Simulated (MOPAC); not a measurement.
# Frequency calculation, with input and output: HfN2H5ClO (part 1 of 3)

HfN2H5ClO, SMILES [NH2][Hf]([NH2])([OH])[Cl], computed with PM6, closed shell (MOPAC 23.2.5).

The geometry was optimised with PM6.

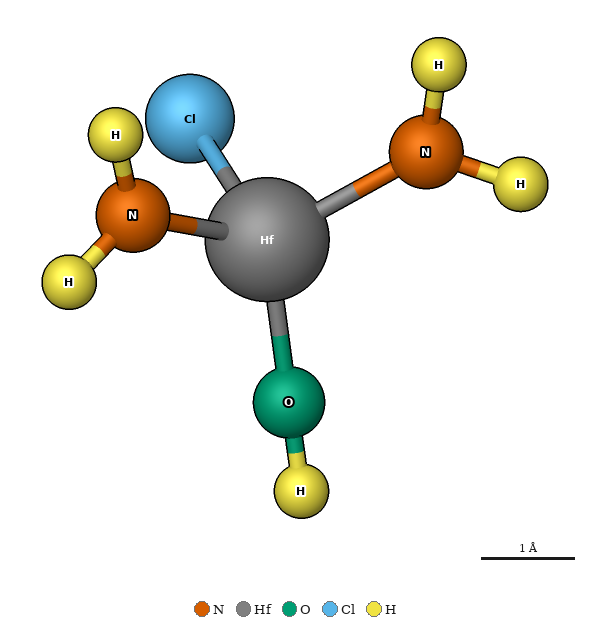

The input geometry (ball-and-stick view, seen at a tilt). Sticks mark near contacts.

**Key numbers**

```csv
quantity,value
outcome,converged
heat of formation,−144.52 kcal/mol
basis functions,35
zero-point energy,0.055218 hartree
"wavenumbers, lowest and highest",106 and 2695 cm⁻¹
hardware,"1 thread of Arm Neoverse N1, 54 GiB of memory available, shared host"
peak memory,0.1 GiB
```

**Notes**

MOPAC's energies along a path are heats of formation.

**Input (mol.mop)**
```
PM6 SINGLET THERMO(298,398,100) FORCE AUX(PRECISION=6) THREADS=1
PM6 frequencies
[NH2][Hf]([NH2])([OH])[Cl]
N 1.495452 1 0.972800 1 -0.401242 1
Hf -0.168749 1 -0.143326 1 -0.404775 1
N -1.330618 1 0.116444 1 1.207061 1
O 0.136342 1 -1.906602 1 -0.807459 1
Cl -1.477178 1 0.919869 1 -2.137212 1
H 1.642091 1 1.960445 1 0.020116 1
H 2.505374 1 0.701330 1 -0.670205 1
H -1.847345 1 -0.617808 1 1.806951 1
H -1.475414 1 1.015818 1 1.794117 1
H 0.310966 1 -2.865933 1 -1.011086 1
```

Run as:
```bash
mopac mol.mop
```

**Output**
```
MOPAC v23.2.5
PM6 CALCULATION RESULTS

 *  PM6        - The PM6 Hamiltonian to be used
 *  SINGLET    - SPIN STATE DEFINED AS A SINGLET
 *  FORCE      - FORCE CALCULATION SPECIFIED
 *  THREADS=1  - MULTI-THREADING NOT USED
 *  AUX        - OUTPUT AUXILIARY INFORMATION
 *  THERMO     - THERMODYNAMIC QUANTITIES TO BE CALCULATED
PM6 SINGLET THERMO(298,398,100) FORCE AUX(PRECISION=6) THREADS=1
 PM6 frequencies
 [NH2][Hf]([NH2])([OH])[Cl]
   ATOM   CHEMICAL          X               Y               Z
  NUMBER   SYMBOL      (ANGSTROMS)     (ANGSTROMS)     (ANGSTROMS)

     1       N          1.49545200  *   0.97280000  *  -0.40124200  *
     2      Hf         -0.16874900  *  -0.14332600  *  -0.40477500  *
     3       N         -1.33061800  *   0.11644400  *   1.20706100  *
     4       O          0.13634200  *  -1.90660200  *  -0.80745900  *
     5      Cl         -1.47717800  *   0.91986900  *  -2.13721200  *
     6       H          1.64209100  *   1.96044500  *   0.02011600  *
     7       H          2.50537400  *   0.70133000  *  -0.67020500  *
     8       H         -1.84734500  *  -0.61780800  *   1.80695100  *
     9       H         -1.47541400  *   1.01581800  *   1.79411700  *
    10       H          0.31096600  *  -2.86593300  *  -1.01108600  *

          CARTESIAN COORDINATES

    NO.       ATOM           X           Y           Z

     1         N          1.4955      0.9728     -0.4012
     2        Hf         -0.1687     -0.1433     -0.4048
     3         N         -1.3306      0.1164      1.2071
     4         O          0.1363     -1.9066     -0.8075
     5        Cl         -1.4772      0.9199     -2.1372
     6         H          1.6421      1.9604      0.0201
     7         H          2.5054      0.7013     -0.6702
     8         H         -1.8473     -0.6178      1.8070
     9         H         -1.4754      1.0158      1.7941
    10         H          0.3110     -2.8659     -1.0111

           Empirical Formula: H5 N2 O Hf Cl  =    10 atoms

      MOLECULAR POINT GROUP   :   Cs

 SINGLET STATE CALCULATION

      RHF CALCULATION, NO. OF DOUBLY OCCUPIED LEVELS = 16

          HEAT OF FORMATION =    -144.523341 KCALS/MOLE

          CARTESIAN COORDINATE DERIVATIVES

   NUMBER  ATOM         X            Y            Z

     1       N      0.004342    -0.010349    -0.001903
     2      Hf     -0.015681    -0.004373    -0.001799
     3       N      0.004534     0.000998     0.001190
     4       O     -0.005991    -0.000582    -0.003039
     5      Cl      0.005301     0.001124    -0.005840
     6       H     -0.005980     0.005860    -0.005032
     7       H      0.010099    -0.000050     0.007065
     8       H     -0.001751    -0.014254     0.004568
     9       H      0.001658     0.016913     0.002005
    10       H      0.003469     0.004712     0.002785

 DIPOLE           X         Y         Z       TOTAL
 POINT-CHG.    -1.476     2.276    -1.964     3.349
 HYBRID        -0.251     0.386    -1.284     1.364
 SUM           -1.727     2.663    -3.248     4.541

          GRADIENT NORM =   0.03659

          MOLECULAR WEIGHT =  263.00

          ROTATIONAL CONSTANTS IN CM(-1)

          A =    0.08802220   B =    0.05619329   C =    0.05477732

           PRINCIPAL MOMENTS OF INERTIA IN UNITS OF 10**(-40)*GRAM-CM**2

          A =      318.0192   B =      498.1512   C =      511.0282

          ORIENTATION OF MOLECULE IN FORCE CALCULATION

    NO.       ATOM         X         Y         Z

     1          N      -2.0438    0.0616   -0.2172
     2         Hf      -0.0400    0.0616   -0.2172
     3          N       0.7774    1.8911   -0.2172
     4          O       0.6895   -1.0632   -1.4690
     5         Cl       0.4575   -0.7051    2.0207
     6          H      -2.7165    0.7804    0.2359
     7          H      -2.7309   -0.5483   -0.7846
     8          H       1.6145    2.2696   -0.7848
     9          H       0.3957    2.7985    0.2360
    10          H       1.0792   -1.6638   -2.1616

    FIRST DERIVATIVES WILL BE USED IN THE CALCULATION OF SECOND DERIVATIVES

          ESTIMATED TIME TO COMPLETE CALCULATION =        0.70 SECONDS

    FOR POINT-GROUP Cs   THERE ARE   2 UNIQUE SYMMETRY FUNCTIONS.

 STEP:   1 TIME =     0.02 SECS, INTEGRAL =      0.02 TIME LEFT: 172799.97
 STEP:   2 TIME =     0.02 SECS, INTEGRAL =      0.03 TIME LEFT: 172799.96
 STEP:   3 TIME =     0.01 SECS, INTEGRAL =      0.04 TIME LEFT: 172799.95
 STEP:   4 TIME =     0.02 SECS, INTEGRAL =      0.06 TIME LEFT: 172799.93
 STEP:   5 TIME =     0.01 SECS, INTEGRAL =      0.07 TIME LEFT: 172799.92
 STEP:   6 TIME =     0.02 SECS, INTEGRAL =      0.09 TIME LEFT: 172799.90
 STEP:   7                       INTEGRAL =      0.09 TIME LEFT: 172799.90
 STEP:   8                       INTEGRAL =      0.09 TIME LEFT: 172799.90
 STEP:   9                       INTEGRAL =      0.09 TIME LEFT: 172799.90
 STEP:  10 TIME =     0.01 SECS, INTEGRAL =      0.10 TIME LEFT: 172799.89
 STEP:  11 TIME =     0.02 SECS, INTEGRAL =      0.11 TIME LEFT: 172799.88
 STEP:  12 TIME =     0.01 SECS, INTEGRAL =      0.12 TIME LEFT: 172799.86
 STEP:  13 TIME =     0.02 SECS, INTEGRAL =      0.14 TIME LEFT: 172799.85
 STEP:  14 TIME =     0.01 SECS, INTEGRAL =      0.15 TIME LEFT: 172799.84
 STEP:  15 TIME =     0.01 SECS, INTEGRAL =      0.16 TIME LEFT: 172799.82
 STEP:  16 TIME =     0.01 SECS, INTEGRAL =      0.18 TIME LEFT: 172799.81
 STEP:  17 TIME =     0.02 SECS, INTEGRAL =      0.19 TIME LEFT: 172799.80
 STEP:  18 TIME =     0.01 SECS, INTEGRAL =      0.20 TIME LEFT: 172799.79
 STEP:  19 TIME =     0.01 SECS, INTEGRAL =      0.21 TIME LEFT: 172799.77
 STEP:  20 TIME =     0.01 SECS, INTEGRAL =      0.23 TIME LEFT: 172799.76
 STEP:  21 TIME =     0.02 SECS, INTEGRAL =      0.24 TIME LEFT: 172799.75
 STEP:  22                       INTEGRAL =      0.24 TIME LEFT: 172799.75
 STEP:  23                       INTEGRAL =      0.24 TIME LEFT: 172799.75
 STEP:  24                       INTEGRAL =      0.24 TIME LEFT: 172799.75
 STEP:  25                       INTEGRAL =      0.24 TIME LEFT: 172799.75
 STEP:  26                       INTEGRAL =      0.24 TIME LEFT: 172799.75
 STEP:  27                       INTEGRAL =      0.24 TIME LEFT: 172799.75
 STEP:  28 TIME =     0.01 SECS, INTEGRAL =      0.25 TIME LEFT: 172799.73
 STEP:  29 TIME =     0.01 SECS, INTEGRAL =      0.27 TIME LEFT: 172799.72
 STEP:  30 TIME =     0.01 SECS, INTEGRAL =      0.28 TIME LEFT: 172799.71

(To convert to Hartree/Bohr^2, multiply by (10^(-21) x N x a0^2)/(4.184 x 627.51) =  0.0642)

           FORCE MATRIX IN MILLIDYNES/ANGSTROM

                  N  1      Hf  2       N  3       O  4      Cl  5       H  6
 ------------------------------------------------------------------------------
     N    1   6.911541
    Hf    2   2.068978  10.464689
     N    3   0.372471   2.068615   6.911541
     O    4   0.332209   4.259692   0.332165   6.725807
    Cl    5   0.238065   1.744525   0.238159   0.213824   1.910685
     H    6   3.165355   0.985949   0.137904   0.049837   0.055393   4.081234
     H    7   3.218617   0.962493   0.037456   0.104403   0.047308   0.603167
     H    8   0.037245   0.962657   3.218556   0.104201   0.047631   0.015737
     H    9   0.138183   0.986054   3.165313   0.049971   0.055634   0.051505
     H   10   0.073233   1.172477   0.073069   2.585848   0.042685   0.012809

                  H  7       H  8       H  9       H 10
 ------------------------------------------------------
     H    7   4.131111
     H    8   0.015604   4.131111
     H    9   0.016085   0.603167   4.081234
     H   10   0.019647   0.019531   0.012901   3.715909

          HEAT OF FORMATION =    -144.523341 KCALS/MOLE

          ZERO POINT ENERGY      34.650 KCAL/MOL

           NORMAL COORDINATE ANALYSIS (Total motion = 1 Angstrom)

   Root No.       1         2         3         4         5         6         7         8

                 1 A'      1 A"      2 A'      2 A"      3 A'      3 A"      4 A'      5 A'

                 106.0     106.5     168.1     179.3     189.6     283.8     321.7     442.3

           1   -0.0117   -0.0139   -0.0050   -0.0196    0.0090    0.0118    0.0163   -0.0053
           2    0.0199    0.0524   -0.0512    0.0467    0.0983   -0.0108    0.0032   -0.0038
           3   -0.0604   -0.1254    0.0897    0.0557    0.0317    0.0064    0.0013   -0.0078
           4   -0.0116   -0.0200   -0.0052   -0.0144    0.0066    0.0011   -0.0114   -0.0011
           5    0.0178   -0.0130    0.0080   -0.0094   -0.0102    0.0007    0.0175    0.0017
           6    0.0064    0.0000   -0.0183    0.0000   -0.0075   -0.0000   -0.0460   -0.0029
           7   -0.0134    0.0422    0.0488    0.0346   -0.0934   -0.0050   -0.0096    0.0057
           8    0.0188   -0.0341   -0.0163   -0.0370    0.0320    0.0152   -0.0136    0.0033
           9   -0.0604    0.1254    0.0897   -0.0557    0.0317   -0.0064    0.0014   -0.0079
          10    0.0496    0.0150    0.0317    0.1284    0.0209   -0.0033    0.0026    0.0054
          11   -0.0765    0.0097   -0.0488    0.0832   -0.0323   -0.0021   -0.0040   -0.0083
          12    0.1306   -0.0000    0.0529   -0.0000    0.0146   -0.0000   -0.0082    0.0165
          13    0.0444    0.0802   -0.0096    0.0013   -0.0030   -0.0074    0.0523    0.0035
          14   -0.0685    0.0520    0.0148    0.0008    0.0046   -0.0048   -0.0805   -0.0053
          15   -0.0400   -0.0000   -0.0187    0.0000   -0.0028    0.0000    0.2307    0.0115
          16   -0.0287   -0.0154    0.0001    0.0283    0.0780    0.0432    0.0293   -0.0035
          17    0.0504   -0.0161   -0.0542    0.0895    0.1410   -0.1252    0.0864   -0.1297
          18   -0.1352   -0.0152    0.1049    0.0642    0.0749    0.2531   -0.0906    0.1949
          19    0.0054   -0.0128   -0.0223   -0.0665   -0.0581   -0.0266   -0.0180   -0.0067
          20   -0.0411    0.1315   -0.0761    0.0903    0.1414    0.1450   -0.1077    0.1502
          21   -0.0150   -0.2103    0.1375    0.0706    0.0729   -0.1079    0.1552   -0.1681
          22    0.0353    0.1149    0.0787    0.0552   -0.1053    0.1215    0.1057   -0.1344
          23   -0.0217   -0.0653   -0.0106   -0.0976    0.1107   -0.0834   -0.0275    0.0674
          24   -0.0150    0.2103    0.1375   -0.0706    0.0729    0.1079    0.1551   -0.1680
          25   -0.0344   -0.0210    0.0495    0.0932   -0.1605   -0.0968   -0.0909    0.1199
          26    0.0467   -0.0075   -0.0222   -0.0107   -0.0136    0.0905    0.0085   -0.0497
          27   -0.1353    0.0152    0.1049   -0.0642    0.0750   -0.2531   -0.0906    0.1948
          28    0.0714    0.0325    0.0453    0.1554    0.0189   -0.0125    0.0108    0.0084
          29   -0.1100    0.0211   -0.0698    0.1007   -0.0292   -0.0081   -0.0167   -0.0129
          30    0.1713   -0.0000    0.0790   -0.0001    0.0127    0.0000    0.0014    0.0188

   Root No.       9        10        11        12        13        14        15        16

                 4 A"      6 A'      5 A"      6 A"      7 A'      8 A'      9 A'      7 A"

                 578.7     600.2     677.9     683.3     700.4     726.1     730.1     734.5

           1    0.1191    0.1335   -0.0286   -0.0156    0.0344    0.0056   -0.0138    0.0121
           2   -0.0000    0.0224    0.0199   -0.0220   -0.0280   -0.0097    0.0161    0.0252
           3   -0.0223   -0.0034   -0.0307   -0.0131   -0.0100    0.0199   -0.0234    0.0114
           4   -0.0145   -0.0068    0.0038    0.0031    0.0011   -0.0023    0.0015   -0.0018
           5   -0.0094    0.0104    0.0025    0.0020   -0.0017    0.0036   -0.0023   -0.0012
           6    0.0000    0.0025   -0.0000   -0.0000   -0.0038    0.0028    0.0011    0.0000
           7    0.0486   -0.0749    0.0065   -0.0264    0.0116    0.0066   -0.0091    0.0279
           8    0.1087   -0.1127   -0.0342   -0.0053   -0.0429   -0.0091    0.0192    0.0008
           9    0.0222   -0.0034    0.0307    0.0131   -0.0100    0.0199   -0.0234   -0.0114
          10    0.0042    0.0090    0.0047   -0.0229   -0.0429    0.0096   -0.0114   -0.0211
          11    0.0027   -0.0139    0.0031   -0.0149    0.0661   -0.0148    0.0175   -0.0137
          12   -0.0000   -0.0128   -0.0000    0.0000    0.0548   -0.0572   -0.0146    0.0000
          13   -0.0013   -0.0019   -0.0023    0.0007   -0.0007    0.0013   -0.0003   -0.0009
          14   -0.0009    0.0030   -0.0015    0.0005    0.0011   -0.0020    0.0004   -0.0006
          15   -0.0000   -0.0078    0.0000    0.0000   -0.0045    0.0006   -0.0003    0.0000
          16    0.1617    0.0075   -0.0183    0.1122    0.1531    0.0076   -0.0221   -0.1054
          17    0.0458   -0.1214   -0.0935    0.1063    0.1069    0.0682   -0.0920   -0.1096
          18    0.0506    0.0637    0.1486    0.0112    0.0112   -0.0937    0.1233    0.0151
          19    0.0071    0.1761   -0.0638   -0.1256   -0.0927    0.0238   -0.0283    0.1021
          20   -0.0749   -0.0950   -0.1326    0.0702    0.0979    0.0807   -0.1016   -0.0718
          21    0.1734    0.0065    0.2008    0.0594    0.0319   -0.1097    0.1331   -0.0260
          22   -0.0655    0.0148   -0.1472    0.0127   -0.0515   -0.0834    0.1044   -0.0239
          23    0.0370   -0.1995   -0.0042   -0.1433    0.1246    0.0112   -0.0156    0.1226
          24   -0.1734    0.0065   -0.2008   -0.0594    0.0319   -0.1097    0.1330    0.0260
          25    0.1078    0.1078   -0.0929    0.1428   -0.1601   -0.0654    0.0931   -0.1431
          26    0.1289   -0.0564    0.0214    0.0590   -0.0961    0.0209   -0.0174   -0.0515
          27   -0.0507    0.0636   -0.1486   -0.0112    0.0113   -0.0937    0.1233   -0.0151
          28    0.0040    0.0008   -0.0363    0.2409    0.0249    0.1570    0.0958    0.2943
          29    0.0026   -0.0014   -0.0235    0.1562   -0.0383   -0.2421   -0.1477    0.1908
          30   -0.0000   -0.0120    0.0000   -0.0001    0.1457    0.2442    0.1876   -0.0001

   Root No.      17        18        19        20        21        22        23        24
```

Timing: the MOPAC run behind this (10 atoms in its input) took 0.33 s on one thread of Arm Neoverse N1. The machine was shared with other jobs.
